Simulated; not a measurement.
# Electron bands of puckered SnSe 3 layers

Puckered SnSe 3 layers, a = 4.311 Å and b = 4.232 Å in the plane. These bands were calculated with the PBE functional (a plane-wave cutoff of 420 eV and 10 × 10 × 1 k-points). Zero is the top of the valence band.

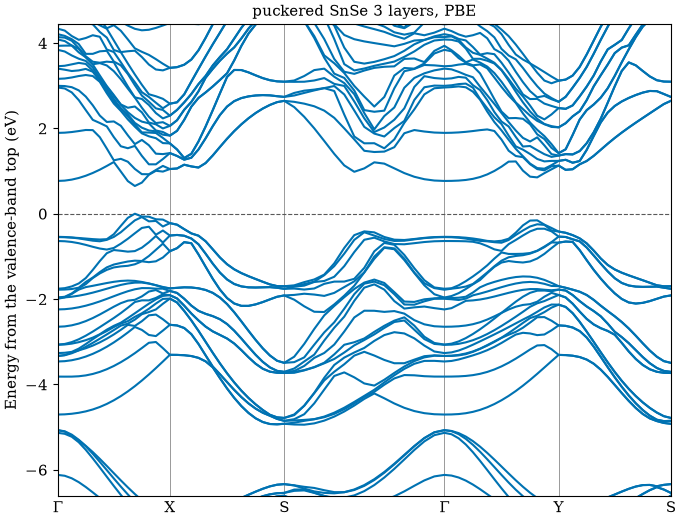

**Where on the path does the valence band peak?** Between X and Γ (about 31 % of the way from X).

**Where is the bottom of the conduction band?** Between X and Γ (about 31 % of the way from X).

**Is the gap on this path direct, and how large is it?** Direct, 0.65 eV.

Spin–orbit coupling is left out.

Cost of the run (SCF, bands and DOS, PBE-D3(BJ), SnSe, 12 atoms, k-mesh 10×10×1, cutoff 420 eV): 3.8 min of wall time on 4 threads of Arm Neoverse V1, shared host.
